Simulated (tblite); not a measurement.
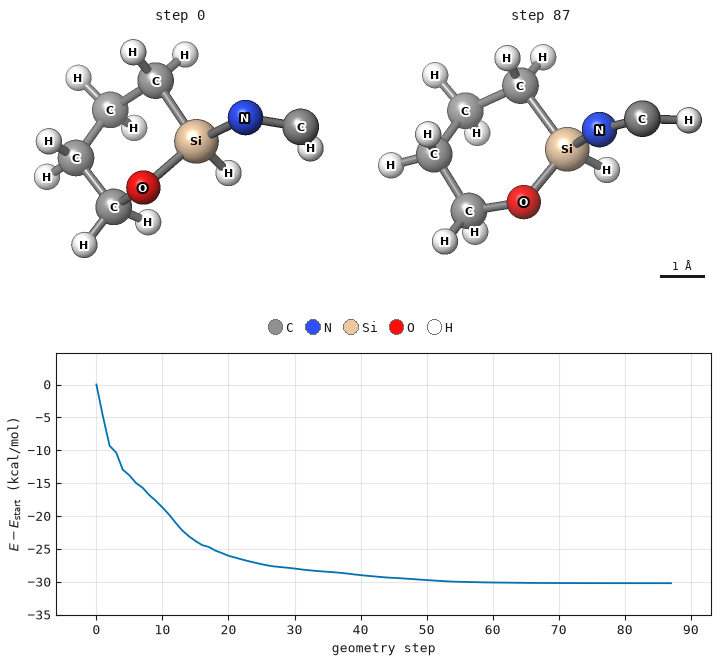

First and last geometry of a relaxation of C5H10NOSi (multiplicity 2), with the history of the run. The picture is a ball-and-stick view, seen at a tilt.

Computed with GFN2-xTB geometry optimisation, gas phase (tblite 0.8.0). 

### Read the history and describe the run.

It converged. After 87 geometry steps the energy has fallen by 30.2 kcal/mol. The atom that moves furthest after the best rigid fit is an H atom (1.57 Å). Largest moves by element: H 1.57 Å, O 0.91 Å, C 0.80 Å, Si 0.62 Å, N 0.40 Å. Among the contacts that change: O–Si 1.718 → 1.621 Å, C–N 1.299 → 1.210 Å, C–C 1.494 → 1.527 Å, C–H 1.127 → 1.095 Å. Among the angles between lasting bonds that change: C–N–Si 116.5° → 151.0°, Si–O–C 103.7° → 122.5°, N–C–H 115.5° → 131.6°.

The GFN2-xTB geometry optimisation behind this (18 atoms in its input) took 0.58 s of wall time on one thread of Arm Neoverse V2, with a peak memory of 0.18 GiB. The host was shared with other jobs, which can slow a run.
